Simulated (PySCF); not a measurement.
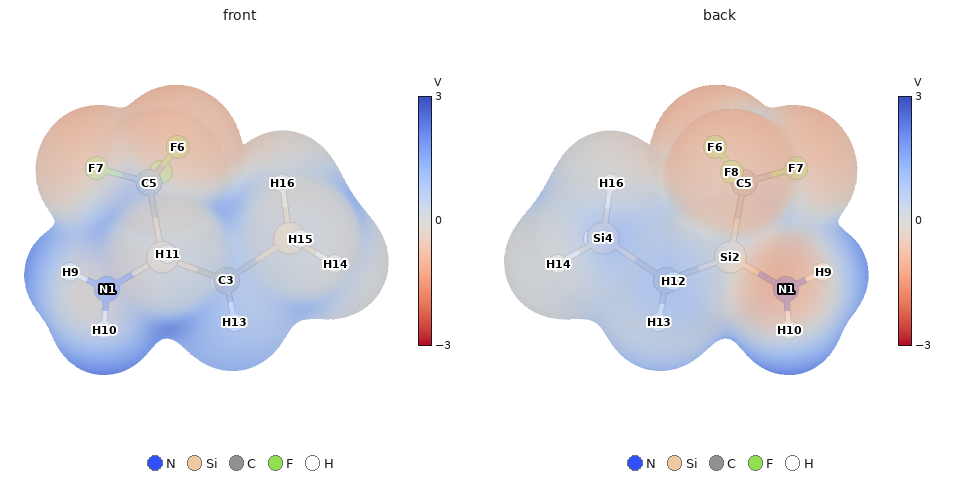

*C2H8F3NSi2. The molecular electrostatic potential painted on the density surface at 0.002 e/bohr³, seen from the front and from behind; red is negative and blue positive.*

Geometry: GFN2-xTB.

The calculation used PySCF, PBE0/pcSseg-1, SCF density, gas phase, non-relativistic.

```
atom    x (Å)    y (Å)    z (Å)
   N  -1.7251  -1.6905   0.0256
  Si  -0.6505  -0.4606   0.5500
   C   1.0718  -0.7241  -0.1701
  Si   2.2782   0.7464   0.0079
   C  -1.4299   1.1048  -0.2968
   F  -1.0195   2.2571   0.2756
   F  -2.7806   1.1221  -0.2208
   F  -1.1369   1.2211  -1.6077
   H  -2.7193  -1.5254  -0.0069
   H  -1.5324  -2.6584   0.2224
   H  -0.6418  -0.1129   1.9770
   H   0.9767  -0.9631  -1.2299
   H   1.5148  -1.6006   0.3009
   H   3.5664   0.3324  -0.5582
   H   2.4499   1.0506   1.4309
   H   1.7707   1.9101  -0.7113
```

> Where is the surface potential most negative and most positive?

The most negative region (about −1.0 V) lies over N1, the most positive (about +2.0 V) over Si2 and H10. N1 is a likely acceptor of a hydrogen bond.

> What dipole moment does the calculation give?

Its dipole moment is 3.54 D.

Time and hardware: the PBE0/pcSseg-1 NMR shielding run behind this (16 atoms in its input) took 66 s (wall time) on one thread of Arm Neoverse N1, with a peak memory of 0.84 GiB. The host was shared with other jobs.
